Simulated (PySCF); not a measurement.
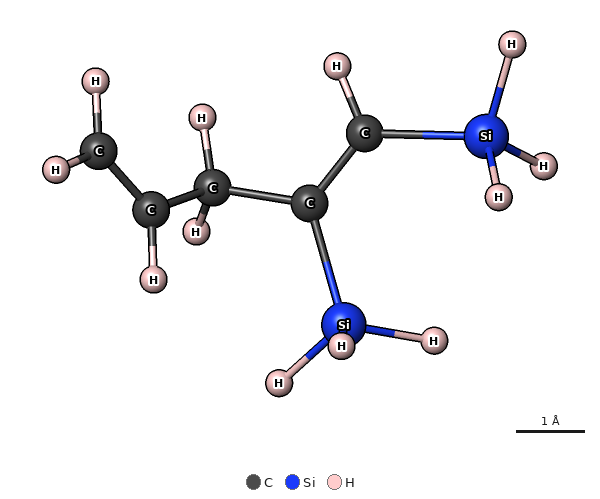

Fig. 1: The input geometry (ball-and-stick view, seen on its broad side).

## Run report: C₅H₁₂Si₂, NMR shielding calculation

The run: NMR shielding calculation of C₅H₁₂Si₂. Method and program: GIAO PBE0/pcSseg-1 NMR shielding, non-relativistic, gas phase (PySCF 2.14.0).

The geometry comes from this level: GFN2-xTB, NEB image 0 of 0 to 8. It belongs to a series of runs on one base structure; here: NEB image 0 of 0 to 8. Figures and captions count atoms from 1; the log counts them from 0 in places.

Input:
```
{"job": {"kind": "nmr", "xc": "PBE0", "basis": "pcSseg-1", "pop": false}, "charge": 0, "multiplicity": 1}
C     -2.672800     1.627000    -0.098700
C     -2.119500     0.441300     0.071100
C     -1.195000    -0.210000    -0.909500
C      0.169400    -0.384800    -0.283000
Si     0.288100    -1.643100     1.123400
C      1.197600     0.353400    -0.705200
Si     2.961300     0.329900    -0.059600
H     -3.322300     2.067100     0.639000
H     -2.505100     2.208900    -0.990500
H     -2.296100    -0.122900     0.978300
H     -1.127900     0.397200    -1.816100
H     -1.594000    -1.193300    -1.178800
H     -0.854000    -2.560300     1.020400
H      1.529800    -2.409600     1.011800
H      0.230600    -0.955000     2.417100
H      1.009200     1.054600    -1.516300
H      3.665400    -0.866300    -0.535000
H      2.983100     0.355200     1.405200
H      3.642400     1.519800    -0.580900
```

The first line tells a small driver script what to run in PySCF; the rest is the geometry in Å.

Hardware: 1 CPU thread, shared host.

Command:
```bash
OMP_NUM_THREADS=1 python <driver script> task.json out
```

What the program printed:
```
coarse grid: 16120 points
cycle   1  E = -776.0484495111  dE =  4.630e-01  |g| = 3.911e-01  |ddm| = 3.852e+00
cycle   2  E = -776.0427449793  dE =  5.705e-03  |g| = 4.171e-01  |ddm| = 7.773e-01
cycle   3  E = -776.0899510049  dE = -4.721e-02  |g| = 4.436e-02  |ddm| = 4.670e-01
cycle   4  E = -776.0902969607  dE = -3.460e-04  |g| = 2.911e-02  |ddm| = 7.850e-02
cycle   5  E = -776.0905070442  dE = -2.101e-04  |g| = 9.540e-03  |ddm| = 3.357e-02
cycle   6  E = -776.0905285533  dE = -2.151e-05  |g| = 2.899e-03  |ddm| = 1.092e-02
cycle   7  E = -776.0905306893  dE = -2.136e-06  |g| = 3.306e-04  |ddm| = 2.808e-03
final grid: 144360 points
cycle   8  E = -776.1317908547  dE = -3.033e-05  |g| = 6.782e-03  |ddm| = 2.926e-02
cycle   9  E = -776.1317867046  dE =  4.150e-06  |g| = 7.750e-03  |ddm| = 1.463e-02
cycle  10  E = -776.1318032653  dE = -1.656e-05  |g| = 1.095e-03  |ddm| = 8.442e-03
cycle  11  E = -776.1318035442  dE = -2.789e-07  |g| = 3.321e-04  |ddm| = 1.189e-03
cycle  12  E = -776.1318035704  dE = -2.614e-08  |g| = 9.549e-05  |ddm| = 3.523e-04
cycle  13  E = -776.1318035727  dE = -2.316e-09  |g| = 2.270e-05  |ddm| = 1.184e-04
cycle  14  E = -776.1318035728  dE = -1.316e-10  |g| = 4.609e-06  |ddm| = 2.988e-05
```

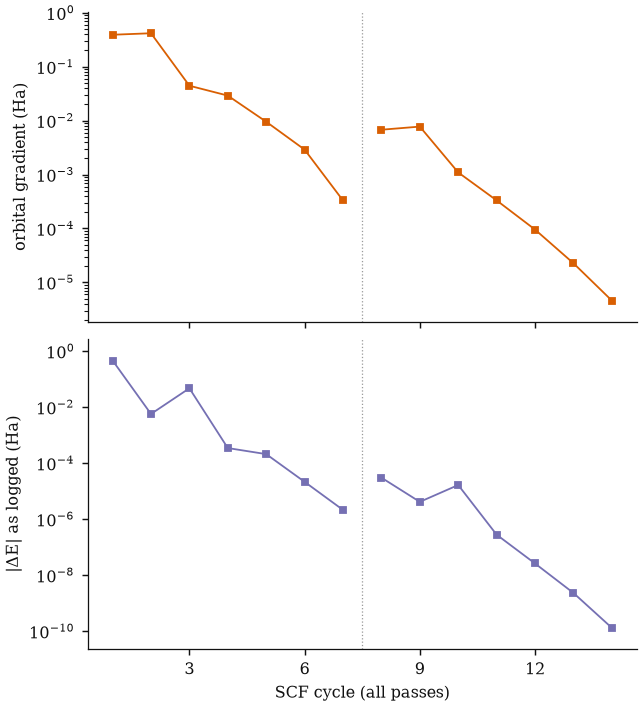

Fig. 2: Convergence of the self-consistent field: orbital gradient and size of the energy change against the SCF cycle. The dotted line marks the change from a coarse to the final integration grid. The first 7 cycles use a coarse grid, the final grid takes over at cycle 8, and the field converges after 14 cycles in all.

```
converged SCF energy = -776.1318035728

GIAO shielding tensors (ppm)
atom      isotropic    diamagn.    paramagn.     s11        s22        s33       span
  0 C       66.544     253.008    -186.464    -42.348     83.443    158.538    200.886
  1 C       42.748     259.852    -217.103    -81.718     49.492    160.472    242.190
  2 C      126.592     246.879    -120.287    107.241    123.922    148.613     41.373
  3 C       20.078     263.596    -243.518    -99.778     -3.974    163.987    263.765
  4 Si     429.578     882.626    -453.049    393.614    430.733    464.387     70.773
  5 C       45.660     258.102    -212.442    -61.531     42.454    156.057    217.588
  6 Si     436.019     880.743    -444.725    414.912    425.597    467.547     52.635
  7 H       26.478      29.065      -2.587     23.743     25.249     30.442      6.699
  8 H       26.336      31.676      -5.339     23.144     25.660     30.206      7.062
  9 H       25.492      32.726      -7.233     22.491     24.187     29.800      7.310
 10 H       28.794      33.872      -5.078     26.217     28.905     31.261      5.044
 11 H       28.221      31.111      -2.890     25.710     27.709     31.245      5.535
 12 H       27.556      30.416      -2.860     24.326     26.619     31.723      7.398
 13 H       27.437      30.400      -2.963     23.662     27.008     31.640      7.978
 14 H       27.356      30.623      -3.267     25.038     25.143     31.888      6.850
 15 H       24.856      34.532      -9.677     22.659     23.657     28.251      5.591
 16 H       27.491      29.123      -1.632     24.281     25.974     32.218      7.936
 17 H       27.605      29.661      -2.056     24.058     27.189     31.569      7.511
 18 H       27.632      28.866      -1.233     24.392     25.793     32.713      8.321
```

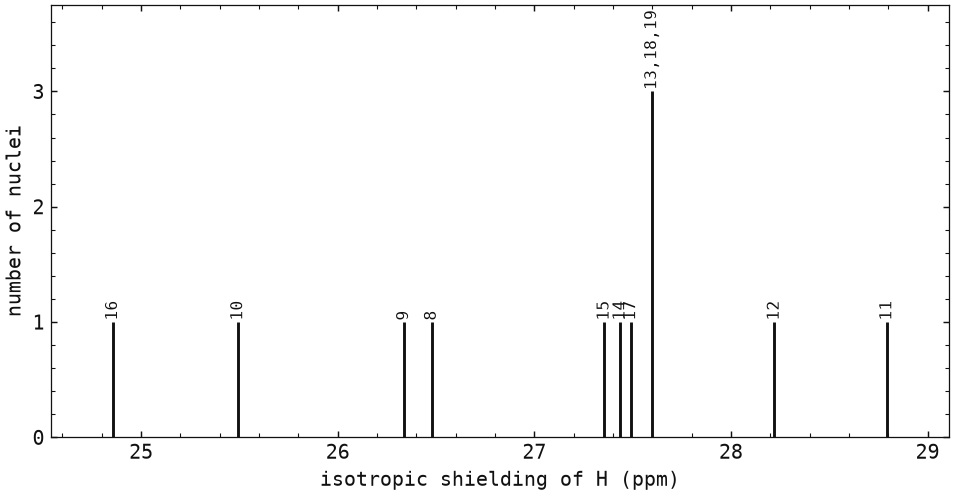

Fig. 3: Isotropic shieldings of the hydrogen nuclei in this fixed geometry, labelled by atom number; shielding grows to the right, so chemical shift grows to the left. The least shielded is H16 (24.9 ppm), the most shielded H11 (28.8 ppm).

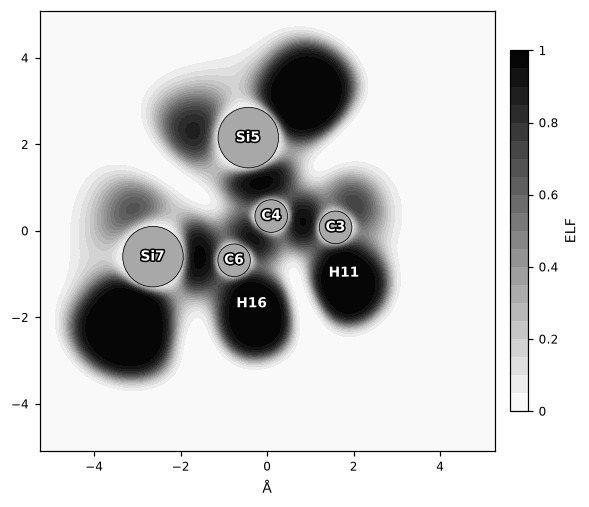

Fig. 4: ELF on the plane of atoms C4, C6 and Si7. Grey discs, where drawn, cover atomic cores. C–C (1.33 Å): the ELF peaks at about 0.90 between the atoms (a multiple bond by its length, whose ELF region spreads away from the axis). C–Si (1.88 Å): the ELF peaks at about 0.95 between the atoms, which marks a shared electron pair. C–H (1.09 Å): the ELF climbs to about 1 towards the hydrogen, as it does in any bond to H; a covalent bond by its length. C–C (1.51 Å): the ELF peaks at about 0.95 between the atoms, which marks a shared electron pair.

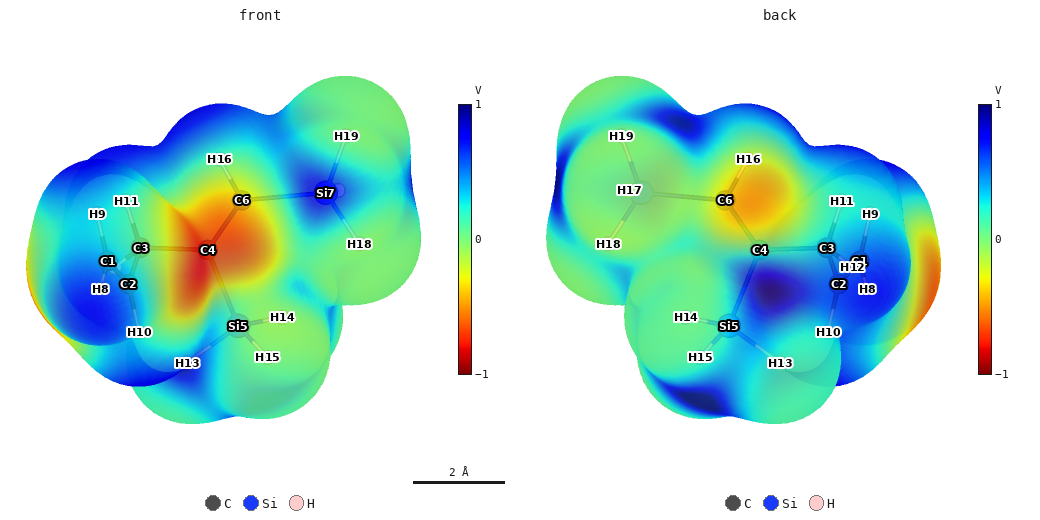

Fig. 5: The electrostatic potential painted on the density surface at 0.002 e/bohr³, seen at a tilt and from behind; the colour scale runs from red (negative) to blue (positive). A positive charge is drawn to the negative regions and a negative charge to the positive ones. Its dipole moment is 0.72 D.

Key numbers:

| quantity | value |
| --- | --- |
| outcome | converged |
| total energy | −776.131804 hartree |
| HOMO | −7.44 eV |
| LUMO | −0.93 eV |
| dipole moment | 0.72 D |
| isotropic shielding, C | 20.1 to 126.6 ppm |
| isotropic shielding, Si | 429.6 to 436.0 ppm |
| isotropic shielding, H | 24.9 to 28.8 ppm |
| wall time | 72 s |
| peak memory | 0.87 GiB |

Hardware used: one thread of AMD EPYC. The machine was shared with other jobs.
